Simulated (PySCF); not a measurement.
# C₄H₁₄BN: runs on many settings, part 2 of 2

PySCF 2.14.0. Atoms count from 0. Earlier steps stand in the parts before.

### 5 Indirect couplings: HF/3-21G

What the job is given:

```
{"job": {"kind": "j", "xc": "HF", "basis": "3-21G", "scf": {"level_shift": 0.2, "aux": "def2-qzvpp-jkfit"}}, "charge": 0, "multiplicity": 1}
C      3.185980     0.297782    -0.307251
B      1.947216    -0.449870     0.428035
N      0.600413     0.218391    -0.253815
C     -0.675118    -0.290815     0.240991
C     -1.878787     0.367966    -0.430414
C     -3.189170    -0.190344     0.111982
H      3.195732     0.135596    -1.386728
H      3.182991     1.377302    -0.145184
H      4.137688    -0.068637     0.068749
H      1.883216    -1.616582     0.185101
H      1.869106    -0.208080     1.594168
H      0.686142     0.057222    -1.253614
H      0.673613     1.218835    -0.090560
H     -0.704292    -0.123509     1.319508
H     -0.690555    -1.369472     0.072647
H     -1.847073     1.447548    -0.259124
H     -1.832805     0.198930    -1.509829
H     -3.262902    -0.016896     1.182837
H     -4.037069     0.286684    -0.372899
H     -3.249475    -1.261372    -0.065510
```

Level: HF/3-21G indirect spin-spin coupling, non-relativistic, gas phase.

Log:

```text
final grid: 142240 points
cycle   1  E = -237.3561395945  dE =  9.020e-01  |g| = 5.123e-01  |ddm| = 3.618e+00
cycle   2  E = -237.4406234950  dE = -8.448e-02  |g| = 1.645e-01  |ddm| = 6.852e-01
cycle   3  E = -237.4479950293  dE = -7.372e-03  |g| = 4.690e-02  |ddm| = 1.861e-01
cycle   4  E = -237.4488848283  dE = -8.898e-04  |g| = 1.145e-02  |ddm| = 8.082e-02
cycle   5  E = -237.4489556991  dE = -7.087e-05  |g| = 3.793e-03  |ddm| = 2.832e-02
cycle   6  E = -237.4489644718  dE = -8.773e-06  |g| = 9.714e-04  |ddm| = 1.221e-02
cycle   7  E = -237.4489652186  dE = -7.468e-07  |g| = 2.844e-04  |ddm| = 3.664e-03
cycle   8  E = -237.4489652894  dE = -7.079e-08  |g| = 8.754e-05  |ddm| = 1.120e-03
cycle   9  E = -237.4489652961  dE = -6.701e-09  |g| = 2.439e-05  |ddm| = 3.534e-04
cycle  10  E = -237.4489652966  dE = -5.398e-10  |g| = 7.342e-06  |ddm| = 1.032e-04
level shift removed, Fock matrix diagonalised once more
converged SCF energy = -237.4489652966

Indirect spin-spin couplings (Hz)
  i      j    bonds     total        FC       PSO       DSO        SD
  0 C    1 B    1     50.854    50.533    -0.256     0.175     0.402
  0 C    2 N    2     -0.176    -0.271     0.081    -0.012     0.026
  0 C    3 C    3      3.333     3.393    -0.009    -0.051         -
  0 C    4 C    4      0.414     0.432     0.016    -0.034         -
  0 C    6 H    1    108.625   106.265     1.661     0.700         -
  0 C    7 H    1    108.620   106.259     1.661     0.700         -
  0 C    8 H    1    114.500   112.386     1.472     0.642         -
  0 C    9 H    2     -7.142    -7.073     0.022    -0.092         -
  0 C   10 H    2     -7.138    -7.068     0.022    -0.092         -
  0 C   11 H    3      1.159     1.075    -0.023     0.107         -
  0 C   12 H    3      1.155     1.071    -0.022     0.106         -
  0 C   13 H    4     -0.367    -0.273     0.080    -0.173         -
  0 C   14 H    4     -0.367    -0.273     0.080    -0.173         -
  1 B    2 N    1     -6.055    -5.633    -0.061    -0.090    -0.271
  1 B    3 C    2     -2.054    -1.990    -0.061     0.005    -0.008
  1 B    4 C    3      1.498     1.534     0.011    -0.068     0.021
  1 B    6 H    2     -8.651    -8.498     0.003    -0.233     0.077
  1 B    7 H    2     -8.654    -8.501     0.003    -0.233     0.077
  1 B    8 H    2     -6.791    -6.766     0.087    -0.210     0.097
  1 B    9 H    1     85.116    84.747    -0.563     0.993    -0.061
  1 B   10 H    1     85.140    84.771    -0.563     0.992    -0.061
  1 B   11 H    2     -4.349    -4.271     0.024    -0.171     0.069
  1 B   12 H    2     -4.349    -4.271     0.024    -0.171     0.069
  1 B   13 H    3      1.084     1.064    -0.066     0.092    -0.005
  1 B   14 H    3      1.086     1.065    -0.066     0.092    -0.005
  1 B   15 H    4     -0.398    -0.256     0.092    -0.249     0.015
  1 B   16 H    4     -0.399    -0.256     0.091    -0.249     0.015
  2 N    3 C    1    -14.282   -13.496    -0.148    -0.099    -0.538
  2 N    4 C    2      1.549     1.395     0.142    -0.007     0.018
  2 N    5 C    3     -1.957    -1.989     0.029     0.024    -0.021
  2 N    6 H    3     -0.895    -0.894     0.011    -0.030     0.017
  2 N    7 H    3     -0.896    -0.895     0.011    -0.030     0.017
  2 N    8 H    3     -5.171    -5.268    -0.043     0.130     0.010
  2 N    9 H    2      0.507     0.569    -0.017    -0.028    -0.017
  2 N   10 H    2      0.504     0.566    -0.017    -0.028    -0.017
  2 N   11 H    1    -66.965   -64.976    -1.906    -0.458     0.376
  2 N   12 H    1    -66.960   -64.972    -1.906    -0.458     0.376
  2 N   13 H    2      3.019     3.111    -0.135     0.029     0.014
  2 N   14 H    2      3.018     3.109    -0.135     0.029     0.014
  2 N   15 H    3     -0.875    -0.907     0.029    -0.020     0.023
  2 N   16 H    3     -0.878    -0.909     0.029    -0.020     0.023
  2 N   17 H    4      0.302     0.254    -0.023     0.081    -0.010
  2 N   18 H    4     -0.323    -0.383    -0.043     0.108    -0.006
  2 N   19 H    4      0.302     0.255    -0.023     0.081    -0.010
  3 C    4 C    1     48.301    48.310    -0.234     0.224         -
  3 C    5 C    2     -3.727    -3.687    -0.055     0.016         -
  3 C    6 H    4     -0.508    -0.377     0.057    -0.188         -
  3 C    7 H    4     -0.508    -0.377     0.057    -0.188         -
  3 C    8 H    4      0.387     0.538     0.099    -0.250         -
  3 C    9 H    3      2.022     1.983    -0.030     0.069         -
  3 C   10 H    3      2.012     1.974    -0.030     0.069         -
  3 C   11 H    2     -7.837    -7.768     0.183    -0.252         -
  3 C   12 H    2     -7.836    -7.767     0.183    -0.252         -
  3 C   13 H    1    137.478   135.886     0.556     1.037         -
  3 C   14 H    1    137.491   135.898     0.556     1.037         -
  3 C   15 H    2    -11.043   -11.024     0.048    -0.066         -
  3 C   16 H    2    -11.043   -11.025     0.048    -0.066         -
  3 C   17 H    3      2.930     2.857     0.005     0.068         -
  3 C   18 H    3     10.832    11.050     0.173    -0.391         -
  3 C   19 H    3      2.920     2.847     0.005     0.068         -
  4 C    5 C    1     46.720    46.533     0.009     0.178         -
  4 C    9 H    4     -0.302    -0.213     0.076    -0.165         -
  4 C   10 H    4     -0.303    -0.213     0.076    -0.166         -
  4 C   11 H    3      1.246     1.218    -0.017     0.046         -
  4 C   12 H    3      1.244     1.215    -0.017     0.046         -
  4 C   13 H    2     -9.353    -9.331     0.072    -0.095         -
  4 C   14 H    2     -9.351    -9.329     0.072    -0.095         -
  4 C   15 H    1    127.398   125.313     1.119     0.966         -
  4 C   16 H    1    127.392   125.307     1.119     0.966         -
  4 C   17 H    2    -10.645   -10.639     0.158    -0.164         -
  4 C   18 H    2    -10.296   -10.276     0.161    -0.181         -
  4 C   19 H    2    -10.645   -10.638     0.158    -0.164         -
  5 C   11 H    4     -0.748    -0.610     0.092    -0.230         -
  5 C   12 H    4     -0.748    -0.610     0.092    -0.230         -
  5 C   13 H    3      2.056     2.027     0.006     0.023         -
  5 C   14 H    3      2.060     2.031     0.006     0.023         -
  5 C   15 H    2    -11.167   -11.141     0.157    -0.183         -
  5 C   16 H    2    -11.168   -11.143     0.157    -0.183         -
  5 C   17 H    1    123.136   121.236     1.182     0.718         -
  5 C   18 H    1    124.120   122.260     1.172     0.688         -
  5 C   19 H    1    123.134   121.233     1.183     0.718         -
  6 H    7 H    2    -22.797   -21.547     1.019    -2.269         -
  6 H    8 H    2    -26.498   -25.199     1.050    -2.349         -
  6 H    9 H    3      3.891     4.132     0.054    -0.295         -
  6 H   10 H    3      8.675    10.040     0.669    -2.033         -
  6 H   11 H    4      0.623    -0.388    -0.691     1.702         -
  6 H   12 H    4     -0.593    -0.331     0.031    -0.293         -
  6 H   13 H    5     -0.555     0.054     0.401    -1.010         -
  6 H   14 H    5     -0.268     0.021     0.173    -0.462         -
  6 H   15 H    6     -0.206     0.009     0.151    -0.366         -
  6 H   17 H    7     -0.293    -0.004     0.229    -0.518         -
  6 H   18 H    7     -0.271    -0.012     0.205    -0.465         -
  6 H   19 H    7     -0.200    -0.004     0.163    -0.359         -
  7 H    8 H    2    -26.489   -25.190     1.051    -2.351         -
  7 H    9 H    3      8.676    10.040     0.669    -2.033         -
  7 H   10 H    3      3.888     4.129     0.054    -0.296         -
  7 H   11 H    4     -0.591    -0.331     0.030    -0.290         -
  7 H   12 H    4      0.623    -0.387    -0.691     1.700         -
  7 H   13 H    5     -0.269     0.021     0.174    -0.464         -
  7 H   14 H    5     -0.556     0.054     0.401    -1.010         -
  7 H   16 H    6     -0.206     0.009     0.151    -0.366         -
  7 H   17 H    7     -0.200    -0.004     0.163    -0.360         -
  7 H   18 H    7     -0.271    -0.012     0.205    -0.465         -
  7 H   19 H    7     -0.293    -0.004     0.229    -0.518         -
  8 H    9 H    3      2.071     2.429     0.124    -0.482         -
  8 H   10 H    3      2.072     2.430     0.124    -0.482         -
  8 H   11 H    4     -1.294    -0.489     0.493    -1.299         -
  8 H   12 H    4     -1.295    -0.489     0.493    -1.299         -
  8 H   13 H    5     -0.618    -0.162     0.320    -0.776         -
  8 H   14 H    5     -0.618    -0.162     0.320    -0.776         -
  8 H   15 H    6     -0.369     0.029     0.284    -0.682         -
  8 H   16 H    6     -0.369     0.029     0.284    -0.681         -
  8 H   17 H    7     -0.295    -0.015     0.218    -0.497         -
  8 H   18 H    7     -0.311     0.035     0.259    -0.605         -
  8 H   19 H    7     -0.295    -0.015     0.218    -0.497         -
  9 H   10 H    2    -12.657   -11.933     0.260    -0.983         -
  9 H   11 H    3      2.000     2.076    -0.092     0.016         -
  9 H   12 H    3      4.810     6.434     0.811    -2.434         -
  9 H   13 H    4     -0.481    -0.278     0.048    -0.250         -
  9 H   14 H    4      0.193    -0.579    -0.626     1.398         -
  9 H   15 H    5     -0.368     0.189     0.411    -0.967         -
  9 H   16 H    5     -0.230     0.025     0.176    -0.431         -
  9 H   17 H    6     -0.215     0.002     0.187    -0.404         -
  9 H   18 H    6     -0.391    -0.001     0.303    -0.693         -
 10 H   11 H    3      4.812     6.435     0.811    -2.434         -
 10 H   12 H    3      2.005     2.080    -0.093     0.017         -
 10 H   13 H    4      0.192    -0.578    -0.624     1.395         -
 10 H   14 H    4     -0.481    -0.278     0.048    -0.251         -
 10 H   15 H    5     -0.230     0.025     0.176    -0.431         -
 10 H   16 H    5     -0.368     0.189     0.411    -0.967         -
 10 H   18 H    6     -0.391    -0.001     0.302    -0.693         -
 10 H   19 H    6     -0.216     0.002     0.188    -0.405         -
 11 H   12 H    2    -24.374   -22.407     1.446    -3.413         -
 11 H   13 H    3     11.992    14.224     1.171    -3.403         -
 11 H   14 H    3      3.460     3.849    -0.012    -0.377         -
 11 H   15 H    4     -0.886    -0.455     0.084    -0.515         -
 11 H   16 H    4      0.282    -0.572    -0.730     1.584         -
 11 H   17 H    5     -0.658     0.063     0.481    -1.203         -
 11 H   18 H    5     -0.634    -0.140     0.366    -0.860         -
 11 H   19 H    5     -0.276     0.068     0.219    -0.563         -
 12 H   13 H    3      3.465     3.853    -0.012    -0.376         -
 12 H   14 H    3     11.992    14.223     1.171    -3.403         -
 12 H   15 H    4      0.281    -0.572    -0.729     1.581         -
 12 H   16 H    4     -0.886    -0.455     0.083    -0.514         -
 12 H   17 H    5     -0.278     0.067     0.220    -0.565         -
 12 H   18 H    5     -0.635    -0.140     0.366    -0.860         -
 12 H   19 H    5     -0.658     0.063     0.481    -1.203         -
 13 H   14 H    2    -27.422   -26.449     0.714    -1.687         -
 13 H   15 H    3      4.990     5.235     0.030    -0.275         -
 13 H   16 H    3     11.534    13.235     0.981    -2.682         -
 13 H   18 H    4     -1.834    -0.954     0.562    -1.443         -
 13 H   19 H    4     -0.862    -0.536     0.121    -0.446         -
 14 H   15 H    3     11.539    13.240     0.981    -2.682         -
 14 H   16 H    3      4.978     5.225     0.031    -0.277         -
 14 H   17 H    4     -0.860    -0.536     0.119    -0.442         -
 14 H   18 H    4     -1.834    -0.953     0.563    -1.444         -
 15 H   16 H    2    -24.819   -23.807     0.865    -1.877         -
 15 H   17 H    3      4.663     5.041     0.077    -0.455         -
 15 H   18 H    3      4.483     4.835     0.079    -0.431         -
 15 H   19 H    3     12.422    14.176     1.020    -2.774         -
 16 H   17 H    3     12.422    14.177     1.020    -2.774         -
 16 H   18 H    3      4.468     4.821     0.080    -0.433         -
 16 H   19 H    3      4.679     5.055     0.076    -0.452         -
 17 H   18 H    2    -26.450   -24.943     1.005    -2.512         -
 17 H   19 H    2    -25.726   -24.281     0.966    -2.411         -
 18 H   19 H    2    -26.458   -24.951     1.005    -2.511         -
```

Wall time 17 s (1 thread, shared host).

This basis has no tight s functions, so the Fermi-contact terms are rough.

A choice of the couplings up to four bonds, sorted by the number of bonds, with means over like pairs; isotopes 11B, 13C, 1H, 15N:

```tsv
pair	bonds	J (Hz)	Fermi contact (Hz)	dihedral (°)
C3–H13	1	137.5	135.9	–
C4–H15	1	127.4	125.3	–
C5–H17	1	123.5	121.6	–
C0–H6	1	110.6	108.3	–
B1–H9	1	85.1	84.8	–
N2–H11	1	-67.0	-65.0	–
C0–B1	1	50.9	50.5	–
C3–C4	1	48.3	48.3	–
C4–C5	1	46.7	46.5	–
H13–H14	2	-27.4	-26.4	–
H17–H18	2	-26.2	-24.7	–
H6–H7	2	-25.3	-24.0	–
H15–H16	2	-24.8	-23.8	–
H11–H12	2	-24.4	-22.4	–
H9–H10	2	-12.7	-11.9	–
C5–H15	2	-11.2	-11.1	–
C3–H15	2	-11.0	-11.0	–
C4–H17	2	-10.5	-10.5	–
H11–H13	3	12.0	14.2	178
H13–H16	3	11.5	13.2	180
H15–H17	3	7.2	8.0	–
C3–H17	3	5.6	5.6	–
H13–H15	3	5.0	5.2	62
H6–H9	3	4.9	5.5	–
H9–H12	3	4.8	6.4	-177
H11–H14	3	3.5	3.9	62
C0–C3	3	3.3	3.4	180
```

Where two rows join the same classes of atoms, they are the two kinds of pair (J and J′ of an AA′XX′ pattern), each a mean over its own pairs alone.

The spin-dipole term was solved for some atoms only; pairs without it lack that part.

Quadrupole couplings from the field gradients of the same density:

```tsv
atom	isotope	eQq/h (MHz)	η
N2	14N	-2.645	0.12
B1	11B	2.299	0.06
```

Shifts (PBE0/6-31G*, unscaled) and these couplings together give the proton spectrum at 300 MHz below. Couplings to quadrupolar nuclei are left out.

¹H NMR δ 3.03 (t, J = 7.2 Hz, 2H), 2.48 (br, 2H), 2.46 (br s, 2H), 1.61 (sext, J = 7.2 Hz, 2H), 1.07 (t, J = 7.2 Hz, 3H), -0.18 (m, 3H). The letters are first-order; like nuclei with unlike couplings give more lines.

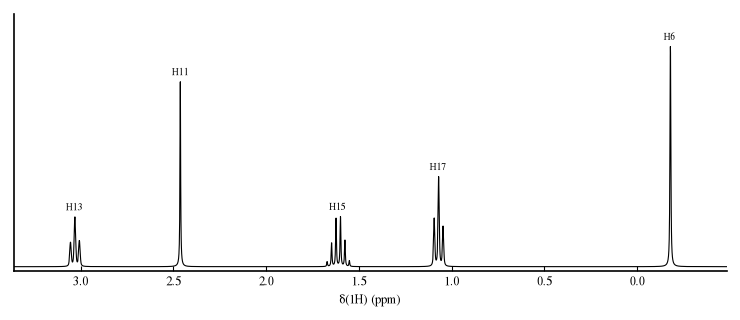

Simulated proton spectrum at 300 MHz, by exact diagonalisation of each spin system; lines 1.2 Hz wide, exchangeable protons uncoupled, protons on B, Al or Ga left out.

### 6 NMR shieldings: HF/cc-pVDZ

The job, as its differences from that of step 5:

```diff
@@ -1,2 +1,2 @@
-{"job": {"kind": "j", "xc": "HF", "basis": "3-21G", "scf": {"level_shift": 0.2, "aux": "def2-qzvpp-jkfit"}}, "charge": 0, "multiplicity": 1}
+{"job": {"kind": "nmr", "xc": "HF", "basis": "cc-pVDZ", "pop": true, "scf": {"guess": "random", "max_cycle": 93}}, "charge": 0, "multiplicity": 1}
 C      3.185980     0.297782    -0.307251
```

With the program's defaults for keys left out, this is: GIAO HF/cc-pVDZ NMR shielding, non-relativistic, gas phase.

Log:

```text
start from random orthonormal orbitals
final grid: 142240 points
cycle   1  E = -196.4148240626  dE = -1.645e+02  |g| = 9.377e+00  |ddm| = 2.261e+02
cycle   2  E = -89.3843246162  dE =  1.070e+02  |g| = 1.247e+01  |ddm| = 1.023e+02
cycle   3  E = -204.8870798664  dE = -1.155e+02  |g| = 5.338e+00  |ddm| = 1.096e+02
cycle   4  E = -137.0022678713  dE =  6.788e+01  |g| = 1.200e+01  |ddm| = 5.994e+01
cycle   5  E = -159.4339018231  dE = -2.243e+01  |g| = 1.087e+01  |ddm| = 1.487e+01
cycle   6  E = -163.1647780344  dE = -3.731e+00  |g| = 1.046e+01  |ddm| = 2.921e+00
cycle   7  E = -166.0488563202  dE = -2.884e+00  |g| = 1.085e+01  |ddm| = 1.971e+00
cycle   8  E = -165.9028398276  dE =  1.460e-01  |g| = 1.078e+01  |ddm| = 3.102e-01
cycle   9  E = -166.2850601766  dE = -3.822e-01  |g| = 1.086e+01  |ddm| = 4.307e-01
cycle  10  E = -217.3936803211  dE = -5.111e+01  |g| = 6.297e+00  |ddm| = 2.024e+01
cycle  11  E = -235.1583614530  dE = -1.776e+01  |g| = 2.559e+00  |ddm| = 1.471e+01
cycle  12  E = -218.8189771202  dE =  1.634e+01  |g| = 3.586e+00  |ddm| = 2.907e+01
cycle  13  E = -238.5051248268  dE = -1.969e+01  |g| = 8.963e-01  |ddm| = 2.795e+01
cycle  14  E = -238.7119615053  dE = -2.068e-01  |g| = 3.888e-01  |ddm| = 1.275e+00
cycle  15  E = -238.7503024917  dE = -3.834e-02  |g| = 2.596e-01  |ddm| = 5.844e-01
cycle  16  E = -238.7738666714  dE = -2.356e-02  |g| = 8.382e-02  |ddm| = 5.044e-01
cycle  17  E = -238.7765957725  dE = -2.729e-03  |g| = 2.328e-02  |ddm| = 1.995e-01
cycle  18  E = -238.7768253181  dE = -2.295e-04  |g| = 3.658e-03  |ddm| = 6.214e-02
cycle  19  E = -238.7768331631  dE = -7.845e-06  |g| = 1.035e-03  |ddm| = 1.193e-02
cycle  20  E = -238.7768336446  dE = -4.815e-07  |g| = 3.390e-04  |ddm| = 3.011e-03
cycle  21  E = -238.7768337019  dE = -5.731e-08  |g| = 5.987e-05  |ddm| = 1.026e-03
cycle  22  E = -238.7768337041  dE = -2.169e-09  |g| = 1.470e-05  |ddm| = 2.010e-04
cycle  23  E = -238.7768337042  dE = -1.364e-10  |g| = 4.261e-06  |ddm| = 5.122e-05
converged SCF energy = -238.7768337042

GIAO shielding tensors (ppm)
atom      isotropic    diamagn.    paramagn.     s11        s22        s33       span
  0 C      199.055     241.102     -42.047    193.221    199.364    204.580     11.360
  1 B      133.857     188.807     -54.950    117.332    131.891    152.348     35.016
  2 N      217.684     307.404     -89.720    205.151    208.118    239.783     34.633
  3 C      158.404     245.030     -86.627    132.056    153.435    189.721     57.665
  4 C      176.121     244.194     -68.073    161.555    174.906    191.903     30.348
  5 C      190.825     240.746     -49.921    182.897    186.150    203.427     20.530
  6 H       32.666      30.555       2.110     28.961     30.798     38.238      9.278
  7 H       32.666      30.586       2.080     28.961     30.798     38.239      9.278
  8 H       32.072      28.732       3.340     28.310     28.395     39.510     11.200
  9 H       30.192      32.444      -2.252     26.571     30.657     33.348      6.777
 10 H       30.191      32.469      -2.278     26.572     30.653     33.348      6.776
 11 H       29.896      34.096      -4.200     22.992     29.560     37.137     14.145
 12 H       29.895      34.159      -4.264     22.995     29.554     37.137     14.142
 13 H       29.480      33.259      -3.779     24.090     31.012     33.337      9.247
 14 H       29.480      33.214      -3.734     24.088     31.016     33.335      9.248
 15 H       30.886      32.171      -1.284     26.140     30.788     35.731      9.591
 16 H       30.887      32.114      -1.227     26.141     30.790     35.730      9.589
 17 H       31.293      28.868       2.425     26.800     29.492     37.587     10.786
 18 H       30.991      26.757       4.234     26.323     28.135     38.515     12.192
 19 H       31.292      28.825       2.468     26.801     29.489     37.587     10.786
```

It took 23 s on 1 thread, shared host.

Despite a poor start guess, the SCF converged in 23 cycles.

In short: δ C3 46.3, C4 28.6, C5 13.9, C0 5.7, H13 2.76, H11 2.35 ppm (means over like atoms).

### 7 Side by side: NMR shifts

Shifts (ppm) of some atoms, chosen among heavy atoms and hydrogens apart, means over like atoms, with basis size and wall time:

```tsv
run	C3	C4	C5	C0	H13	H9	N2	functions	time
PBE0/6-31G*	48.4	27.5	13.0	4.7	3.03	2.48	56.9	112	54 s
PBE0/6-311G**	52.0	30.7	13.2	4.1	2.97	2.37	82.9	192	73 s
PBE0/6-31G	48.7	27.8	13.7	6.3	3.16	2.84	53.2	82	63 s
HF/cc-pVDZ	46.3	28.6	13.9	5.7	2.76	2.05	58.9	154	23 s
```

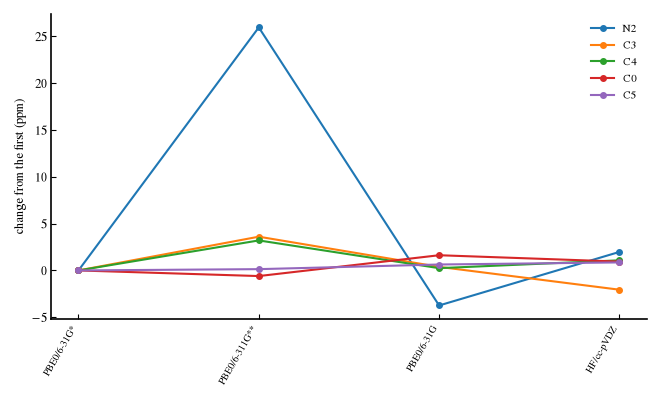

How five of the tabulated atoms move from run to run.

### 8 Results

The summary covers parts 1 to 2.

| quantity | value |
| --- | --- |
| ¹³C shifts against TMS (PBE0/6-31G*) | 48.4, 27.5, 13.0, 4.7 ppm |
| ¹H shifts against TMS (PBE0/6-31G*, means over atoms taken as alike) | 3.03, 2.48, 2.46, 1.61, 1.07, -0.18 ppm |
| ¹¹B shifts against BF3·OEt2 (PBE0/6-31G*) | -15.7 ppm |
| ¹⁵N shifts against NH3 (PBE0/6-31G*) | 56.9 ppm |
| surface potential, least and greatest | -1.66 V and 2.27 V |
| largest coupling of the table (HF/3-21G) | ¹J(C,H) C3–H13, 137.5 Hz |
| range of the shift of N2 | 53.2 to 82.9 ppm |

What this shows: Single values in the summary come from the first run of each kind that ended normally (PBE0/6-31G*; HF/3-21G), which need not be the best level. At PBE0/6-31G*: The widest tensor belongs to C3: span 62 ppm, with a paramagnetic part of -96 ppm. In the run at HF/3-21G, the largest coupling of the table is C3–H13 (mean over like pairs), 137.5 Hz, of which the Fermi-contact term gives 135.9 Hz. Couplings across rotatable bonds belong to this one conformer; where others are populated, the observed values are averages, and the simulated multiplets take (2 J gauche + J anti)/3 across rotating chain bonds. Among the atoms with a shift in every run: In ppm, N2 moves most: its shift spreads over 29.7 ppm, from 53.2 (PBE0/6-31G) to 82.9 (PBE0/6-311G**). Part of that comes from the computed reference. Couplings from bases without tight functions are rough.
